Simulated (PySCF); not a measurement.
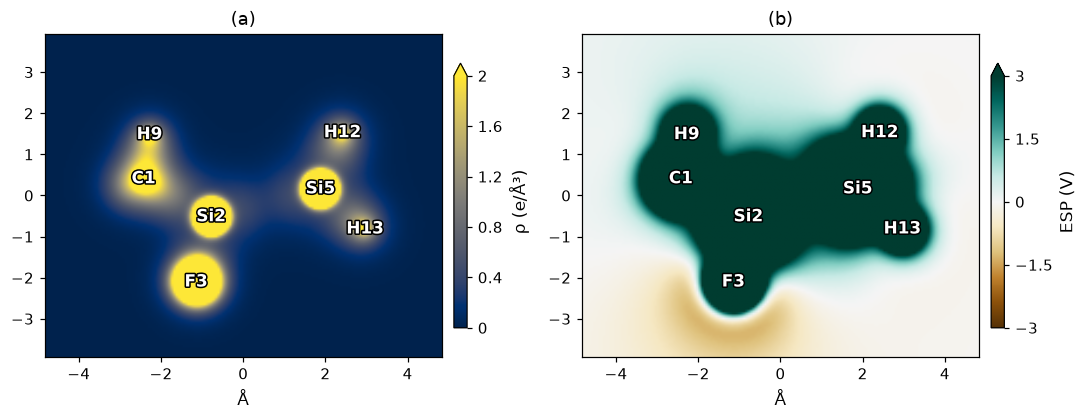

C$_{3}$H$_{9}$FSi$_{2}$ (SMILES C[Si]1(F)C[SiH2]C1). (a) electron density; (b) electrostatic potential on the plane of atoms C1, Si2 and F3.

Geometry: GFN2-xTB.

All numbers below come from PySCF, B3LYP/def2-SVPD, SCF density, gas phase.

Input

```
{"job": {"kind": "uv", "xc": "B3LYP", "basis": "def2-SVPD", "nstates": 8, "ntriplets": 3}, "charge": 0, "multiplicity": 1}
C      2.255665    -0.363912    -0.415227
Si     0.597418     0.506172    -0.167760
F      0.876652     2.098981    -0.375255
C     -0.931756    -0.025638    -1.181735
Si    -1.977331    -0.246728     0.414609
C     -0.414662     0.225088     1.427917
H      2.647090    -0.172110    -1.409318
H      2.988936    -0.008459     0.301811
H      2.162445    -1.437448    -0.294098
H     -1.301567     0.735937    -1.862189
H     -0.806884    -0.931734    -1.767441
H     -2.440039    -1.618518     0.638121
H     -3.088296     0.696063     0.544542
H     -0.044894    -0.561606     2.079140
H     -0.527190     1.111902     2.044972
```

Command:

```sh
OMP_NUM_THREADS=1 python probes_run.py task.json out
```

### What does the map show?

- The section cuts through C, Si, F and H sites.
- Si–F (1.63 Å): ρ is about 0.98 e/Å³ halfway.
- C–Si (1.89 Å): ρ is about 0.96 e/Å³ halfway.
- C–H (1.08 Å): the density is about 1.9 e/Å³ at the midpoint.
- Si–H (1.46 Å): the density is about 0.79 e/Å³ at the midpoint.
- Outside the dense part of the molecule the potential is most negative (−1.3 V) near F3.

Cost: the TDDFT B3LYP/def2-SVPD run behind this (15 atoms in its input) took 86 s of wall time on one thread of Intel Xeon at 2.5 GHz, with a peak memory of 0.77 GiB. The host was shared, so the time is rough.
